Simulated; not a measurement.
**TiAg2 (element-swapped structure): how the settings move a single-point run**

Question: which choices in the input matter for TiAg2 (element-swapped structure)?

Program: an electronic-structure code. Level of theory: reference: DFT r2SCAN, plane waves, PAW, scalar-relativistic, no spin polarisation. These are calculated values, not measurements.

## 1. The system as given

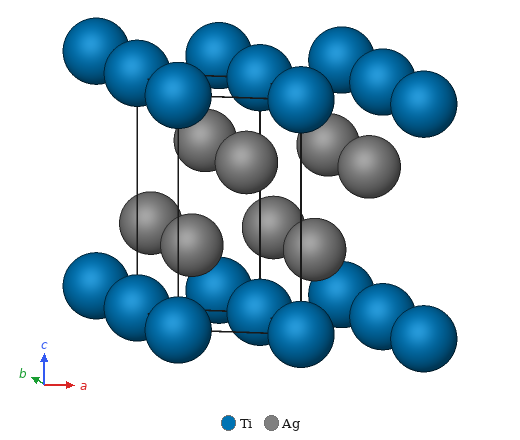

Start, viewed slightly off an axis; titanium blue, silver grey. 2×2×1 cells are drawn. Atoms on the faces are drawn again on the opposite ones.

Structure file:

```xyz
3
Lattice="1.5440 2.6742 0.0000 -3.0880 0.0000 0.0000 0.0000 0.0000 5.8993" Properties=species:S:1:pos:R:3 pbc="T T T"
Ti    0.0000    0.0000    0.0000
Ag   -1.5438    0.8913    1.7987
Ag   -0.0002    1.7829    4.1006
```

## 2. Reference

Input file input.yaml:

```yaml
crystal:
  lattice:
    - [1.54397, 2.674243, 0.0]
    - [-3.087951, 0.0, 0.0]
    - [0.0, 0.0, 5.899294]
  atoms:
    - { symbol: Ti, position: [0.0, 0.0, 0.0] }
    - { symbol: Ag, position: [0.3333, 0.6666, 0.3049] }
    - { symbol: Ag, position: [0.6667, 0.3334, 0.6951] }
  symmetry: { tolerance: 0.0003 }
kpoints:
  mp_grid: { grid: [7, 7, 3], shift: [0, 0, 0] }
magnetization:
  spin_polarized: false
scf:
  occupations: { method: fermi_dirac }
hamiltonian:
  pseudopotentials: { kind: paw }
  xc: r2scan
basis:
  ecutwfc: 500
output:
  forces: true
  stress: true
  eigenvalues: true
```

Started as:

```console
$ dft run input.yaml --threads 1 --pin off --max-ram 2560MiB --backend cpu --events-out ev --progress --plain --runs-dir out
```

Output, cut to the lines that bear on the results:

```text
Warning: the atoms were moved onto the symmetric positions of the space group found under crystal.symmetry.tolerance 3.0e-4 (fractional; no operation is sought that the atoms, as they stand in a round, miss by more than twice it, and no atom is moved by as much as it), and the run uses [...]
Warning: RAYON_NUM_THREADS=1 ignored (pool sized by the plan → 1); use --threads N
[...]
Pseudopotentials: kind: paw
Pseudopotential: Ti, paw, valence charge 12, recommended cutoff 500 eV (meta_gga), Ti.paw
Pseudopotential: Ag, paw, valence charge 19, recommended cutoff 500 eV (meta_gga), Ag.paw
Functional definition: r2SCAN
[...]
Crystal: 3 atoms, lattice volume = 48.716 Å³
Basis set: ecut = 500 eV, 1257 PW (Γ), exchange–correlation on 96×96×180 points (64 copies of the dense FFT grid, shifted against one another)
Bands: 30, of which v1, the nominal top of the filled ones, is band 25 counted from 1 (24 counted from 0)
Symmetry: 12 space group operations
Space group: P-3m1 (ITA 164), of the structure as read, at distance tolerance 1.1e-3 Å
k-points: 20 of 147
[...]
SCF iter   1: F=—  HF=-17710.844709 eV  |F-HF|=—  |Δ(HF+E_count)|=         —  Δρ=2.20e-2  dr2=3.66e-1  dr2_τ=2.80e-2  ethr=1.77e-3  ⟨swp⟩=4.0  Hψ=1976  notcnv=0
[...]
SCF iter   9: F=-17710.844558 eV  HF=-17710.844558 eV  |F-HF|=1.74e-8  |Δ(HF+E_count)|=   6.52e-8  Δρ=5.78e-6  dr2=2.93e-8  dr2_τ=9.74e-10  ethr=2.00e-10  ⟨swp⟩=4.5  Hψ=2065  notcnv=0
[...]
SCF converged after 9 iterations
Free energy (F): -17710.844558 eV
[...]
E sigma→0 (E₀):  -17710.804504 eV
Entropy (-TS):   -0.080108 eV (-26.703 meV/atom)
Fermi energy:    17.478173 eV
[...]
--- Forces (eV/Å), atoms counted from 1 ---
  atom   1  Ti    -0.00000000    -0.00000000     0.00000000
  atom   2  Ag     0.00000000    -0.00000000     2.26491426
  atom   3  Ag    -0.00000000     0.00000000    -2.26491426
[...]
--- Stress (GPa, compression-positive) ---
       12.855513       0.000000       0.000000
        0.000000      12.855513       0.000000
        0.000000       0.000000      31.490229
  P = ⅓ Tr σ = 19.0671 GPa (190.671 kbar)
--- Band table (eV; the first three rows and the last of 20) ---
[...]
```

It took 3.9 s on 1 thread, shared host; peak memory 0.43 GiB.

## 3. Variant: dr2_threshold 1.0e-08, dispersion d3bjatm

input.yaml: that of step 2 with these lines changed.

```diff
@@ -16,2 +16,3 @@
   occupations: { method: fermi_dirac }
+  convergence: { dr2_threshold: 1.0e-08 }
 hamiltonian:
@@ -19,2 +20,3 @@
   xc: r2scan
+  dispersion: d3bjatm
 basis:
@@ -25 +27,5 @@
   eigenvalues: true
+  write_density: true
+  write_potential: true
+  elf: true
+  volumetric_format: npy
```

Started as:

```console
$ dft run input.yaml --threads 1 --pin off --max-ram 2560MiB --backend cpu --events-out ev --progress --plain --runs-dir out
```

Output:

```text
Warning: the atoms were moved onto the symmetric positions of the space group found under crystal.symmetry.tolerance 3.0e-4 (fractional; no operation is sought that the atoms, as they stand in a round, miss by more than twice it, and no atom is moved by as much as it), and the run uses the moved positions. Before a round's move an operation carried an atom to 3.09e-4 Å from where it should land, the largest such distance. Atom 1 (counting from 0) moved farthest, by 1.78e-4 Å; the longest move in fractions of the cell, of whichever atom, is 0.24 of the tolerance, in 1 round. To run the atoms as typed, lower crystal.symmetry.tolerance until the operations that they miss are no longer found, or set crystal.symmetry.detect: false (a key that needs symmetry detection or time reversal refuses this as the deck is read). The positions used, in the order of the run's atom list: position: [0.0, 0.0, 0.0]; position: [0.3333333333333333, 0.6666666666666666, 0.3049]; position: [0.6666666666666666, 0.3333333333333333, 0.6951]; The lattice was moved too: crystal.lattice misses the space group found at crystal.symmetry.tolerance 3.0e-4 in a digit that the deck types, which is why this is a warning: making the lattice exact moves one of its numbers by a whole unit of that number's last typed decimal, or more. The operation that it misses by the most changes a squared length by the fraction 4.11e-6. The run uses the lattice that is a stretch of the typed one, with no rotation, onto the one that keeps every operation to a double's rounding (on a very oblique basis the stretch itself rounds by more); the deck's lattice vector that moved farthest moved by 3.23e-6 Å. To run the lattice as typed, set crystal.symmetry.tolerance under 1.40e-6, the least fraction by which an operation that the lattice misses changes a squared length (the same key also sets how far an atom may lie from its image, so lowering it can lose operations that the atoms keep only within it), or set crystal.symmetry.detect: false, as for the atoms. crystal.lattice made exact, in Å and degrees: [[1.5439724579650802, 2.674245093535483, 0.0], [-3.0879504159301603, -3.1754264805795103e-6, 0.0], [0.0, 0.0, 5.899294]]. Pasted over the deck's crystal.lattice, beside positions in fractional coordinates, it runs the same cell (given as lengths and angles, that cell in the form's own orientation, a rigid turn of the misfit's size from the one run here, for which a checkpoint.post_process_only pass over this run's state can be refused: where this run relaxes nothing, give such a pass this deck's own crystal.lattice, as typed; behind a relaxation, as crystal.lattice, the state's own cell, identity.cell in its checkpoint.json), and a matrix so pasted ends this notice, except on a very skew basis of the lattice, where the rounding of the pasted numbers themselves can read as a misfit: the cell is then moved again, and that move is told again. The lattice as run is in this notice's lattice.as_run_ang field (Run.prep()["deck_notices"] in Python, the deck_notice line of an events file, deck_notices of dft run --dry-run=json, or deck_notices in record.json in the deck's checkpoint.write directory).
Warning: output.stress: scf.convergence.dr2_threshold = 1e-8 eV is looser than the 3e-10 eV advised for a printed stress (1e-10 eV for each atom of the cell: 3). What an SCF threshold leaves in a stress goes as its square root, and in the free energy as the threshold itself, and one threshold admits the most on a small cell: of the crystals measured, under no hybrid functional and no lock of the moments, on runs that ended without the residual-converged pass, on stresses that held no estimate of that error, the worst erred by over 100 MPa in a component at 1e-7 eV an atom and by under 5 at 1e-10. Set scf.convergence.dr2_threshold to 3e-10 eV or tighter. The threshold is an SCF's pass mark: one that does not reach it within its budget of iterations ends unconverged, or closes short of it on a stop that the run arms, and scf.convergence.dr2_threshold's page says what that costs each kind of run
Warning: RAYON_NUM_THREADS=1 ignored (pool sized by the plan → 1); use --threads N
Engine: dft, aarch64-unknown-linux-gnu
[... 4 set-up lines as earlier in the session ...]
  parameter k0 = 0.174
  parameter k1 = 0.065
  parameter a1 = 4.9479
  exchange = r2scan_x(k0 = k0, k1 = k1, a1 = a1)
  correlation = r2scan_c
Crystal: 3 atoms, lattice volume = 48.716 Å³
Basis set: ecut = 500 eV, 1257 PW (Γ), exchange–correlation on 96×96×180 points (64 copies of the dense FFT grid, shifted against one another)
Bands: 30, of which v1, the nominal top of the filled ones, is band 25 counted from 1 (24 counted from 0)
[... 2 set-up lines as earlier in the session ...]
k-points: 20 of 147
Non-local potential: Ti, projectors of the file, l = 0: 3, l = 1: 2, l = 2: 3, l = 3: 1
Non-local potential: Ag, projectors of the file, l = 0: 3, l = 1: 2, l = 2: 2, l = 3: 1
PAW form: soft (Blöchl's): semilocal exchange-correlation on the pseudo side does not see the compensation charge
PAW frozen core: Ti, regenerated for the run's functional (the file was generated under x = pbe(κ = 0.804, μ = 0.2195149727645171), c = pbe(β = 0.06672455060314922))
PAW frozen core: Ag, regenerated for the run's functional (the file was generated under x = pbe(κ = 0.804, μ = 0.2195149727645171), c = pbe(β = 0.06672455060314922))
PAW one-centre angular grid: Ti, 590 points (default); XC on 160 Gauss nodes
PAW one-centre angular grid: Ag, 590 points (default); XC on 160 Gauss nodes
Initial density: superposition of atomic densities (neutral atoms: chi_scale 0, normalization atom), corrected by the library's trained network
Initial wavefunctions: pseudopotential atomic-orbital guess
Functional: x = r2scan, c = r2scan; τ floored in thin density (d = 2e-4 eV/Å³)
SCF iter   1: F=—  HF=-17711.501395 eV  |F-HF|=—  |Δ(HF+E_count)|=         —  Δρ=2.20e-2  dr2=3.66e-1  dr2_τ=2.80e-2  ethr=1.77e-3  ⟨swp⟩=4.0  Hψ=1976  notcnv=0
preconditioner: auto → Kerker (q_TF=auto, 2.740 Å⁻¹)  [metal: Δε(μ)=0.045 eV  Ē_g=7.384 eV  σ=0.100 eV  W_gap=0.11  n_scr=22 (ndim 8)  ℏωp=27.1 eV  f_vac=0.000  D(μ)=2.39/eV (n_scr^D=22)]
SCF iter   2: F=—  HF=-17711.496246 eV  |F-HF|=—  |Δ(HF+E_count)|=   5.15e-3  Δρ=7.43e-3  dr2=1.54e-2  dr2_τ=4.98e-3  ethr=7.31e-4  ⟨swp⟩=2.0  Hψ=885  notcnv=0
SCF iter   3: F=—  HF=-17711.499198 eV  |F-HF|=—  |Δ(HF+E_count)|=   2.95e-3  Δρ=4.28e-3  dr2=5.16e-3  dr2_τ=3.89e-4  ethr=3.07e-5  ⟨swp⟩=2.0  Hψ=699  notcnv=0
SCF iter   4: F=—  HF=-17711.501120 eV  |F-HF|=—  |Δ(HF+E_count)|=   1.92e-3  Δρ=7.90e-4  dr2=2.73e-4  dr2_τ=1.25e-5  ethr=1.03e-5  ⟨swp⟩=2.0  Hψ=1014  notcnv=0
SCF iter   5: F=—  HF=-17711.501250 eV  |F-HF|=—  |Δ(HF+E_count)|=   1.29e-4  Δρ=2.62e-4  dr2=3.50e-5  dr2_τ=2.72e-6  ethr=5.46e-7  ⟨swp⟩=2.0  Hψ=862  notcnv=0
SCF iter   6: F=—  HF=-17711.501237 eV  |F-HF|=—  |Δ(HF+E_count)|=   1.30e-5  Δρ=9.66e-5  dr2=4.58e-6  dr2_τ=2.50e-7  ethr=7.00e-8  ⟨swp⟩=2.0  Hψ=865  notcnv=0
SCF iter   7: F=—  HF=-17711.501244 eV  |F-HF|=—  |Δ(HF+E_count)|=   6.99e-6  Δρ=3.66e-5  dr2=1.38e-6  dr2_τ=3.44e-8  ethr=9.16e-9  ⟨swp⟩=2.0  Hψ=920  notcnv=0
SCF iter   8: F=—  HF=-17711.501244 eV  |F-HF|=—  |Δ(HF+E_count)|=   2.82e-7  Δρ=1.43e-5  dr2=1.22e-7  dr2_τ=3.91e-9  ethr=2.76e-9  ⟨swp⟩=2.0  Hψ=760  notcnv=0
SCF iter   9: F=—  HF=-17711.501244 eV  |F-HF|=—  |Δ(HF+E_count)|=   6.50e-8  Δρ=5.73e-6  dr2=2.90e-8  dr2_τ=9.43e-10  ethr=2.45e-10  ⟨swp⟩=2.0  Hψ=915  notcnv=0
SCF iter  10: F=-17711.501244 eV  HF=-17711.501244 eV  |F-HF|=6.95e-10  |Δ(HF+E_count)|=   2.32e-9  Δρ=1.58e-6  dr2=1.61e-9  dr2_τ=5.10e-11  ethr=2.00e-11  ⟨swp⟩=7.0  Hψ=3112  notcnv=0
SCF 1 converged in 10 iterations: F = -17711.501244 eV  dr2 = 1.61e-9
SCF converged after 10 iterations
Free energy (F): -17711.501244 eV
Harris-Foulkes:  -17711.501244 eV  (|F-HF|=6.95e-10)
Internal energy: -17711.421135 eV  (E = F + TS)
E sigma→0 (E₀):  -17711.461190 eV
Entropy (-TS):   -0.080109 eV (-26.703 meV/atom)
Fermi energy:    17.478138 eV
--- Per-component energies (eV) ---
  E_band       = -664.396379
  E_kinetic    = 1334.521545
  E_local      = -5292.021469  (includes V_loc(G=0)·N_el)
  E_nonlocal   = 165.867705
  E_hartree    = 2387.187310
  E_xc         = -453.352910
  E_vxc        = -664.875948  (∫ρ·V_xc dr)
  E_paw        = -8898.535812  (= ΣΔE_a)
  E_vpaw       = -1030.207300  (= ΣTr[D̂ρ^β])
  E_aug_tail   = 0.000228  (compensation charges beyond the density's cutoff)
  E_vtau       = 47.944593  (kinetic-family band-sum trace: ∫τ·v_τ [+ j·A + Jᵃ·Aᵃ] dr)
  E_ewald      = -6953.158967
  E_disp       = -0.656686  (pairwise vdW)
  E_core_change = -1.272079  (= ΣΔE_core)
  E_smearing   = -0.080109  (= −TS)
  E_closure    = -0.000000  (closes the sum)
  Σ components = -17711.501244   (vs F -17711.501244, Δ=0.00e0)
--- Forces (eV/Å), atoms counted from 1 ---
  atom   1  Ti    -0.00000000     0.00000000     0.00000000
  atom   2  Ag     0.00000000    -0.00000000     2.26582038
  atom   3  Ag    -0.00000000     0.00000000    -2.26582038
  max |Σ_I F_I| component: 3.70e-17 eV/Å
--- Stress (GPa, compression-positive) ---
       11.390712       0.000000       0.000000
        0.000000      11.390712       0.000000
        0.000000       0.000000      30.004348
  P = ⅓ Tr σ = 17.5953 GPa (175.953 kbar)
--- Band table (eV; the first three rows and the last of 20) ---
  k-point 0: bands = ["-78.1132", "-78.1052", "-42.1425", "-40.7594", "-40.7218", "-40.6574", "-40.6574", "-40.6433", "-40.6433", "-17.5149", "-17.1048", "-17.1048", "9.3075", "10.4419", "10.9621", "11.2838", "11.2838", "11.6522", "11.6522", "12.0579", "12.0579", "12.6369", "12.6369", "14.6638", "15.3979", "18.4480", "18.4480", "18.7957", "19.5105", "19.5105"]
  k-point 1: bands = ["-78.1131", "-78.1053", "-42.1416", "-40.7856", "-40.6964", "-40.6574", "-40.6574", "-40.6433", "-40.6433", "-17.5153", "-17.1048", "-17.1048", "9.8705", "10.3318", "11.0381", "11.4544", "11.4544", "11.5787", "11.5787", "12.1501", "12.1501", "12.3498", "12.3844", "12.3844", "17.3535", "18.4892", "18.4892", "19.5399", "19.5965", "19.5965"]
  k-point 2: bands = ["-78.1119", "-78.1047", "-42.1321", "-40.7629", "-40.7251", "-40.6664", "-40.6610", "-40.6504", "-40.6454", "-17.5075", "-17.1642", "-17.1187", "9.8135", "10.6502", "11.0635", "11.2821", "11.3901", "11.6211", "11.8513", "11.8628", "12.1449", "12.1885", "12.5990", "15.1841", "15.4675", "18.2407", "18.7131", "19.0898", "19.4815", "19.8253"]
  k-point 19: bands = ["-78.1050", "-78.1035", "-42.0822", "-40.7620", "-40.7500", "-40.7022", "-40.6864", "-40.6816", "-40.6659", "-17.4720", "-17.3538", "-17.2739", "10.8228", "10.9755", "11.1327", "11.2577", "11.3979", "11.6211", "11.8760", "12.2888", "12.3886", "12.5967", "16.1016", "16.5790", "17.1228", "17.5249", "18.5393", "19.7853", "21.0628", "22.0275"]
```

Run time: 5.1 s. Hardware: 1 thread, shared host; peak memory 0.42 GiB.

The energy moves by -218.9 meV/atom, nearly all of it the dispersion term itself (-218.9 meV/atom); that offset belongs to the model and is no gain or loss of stability; the pressure goes from 19.1 to 17.6 GPa.

[end of part 1 of 2]
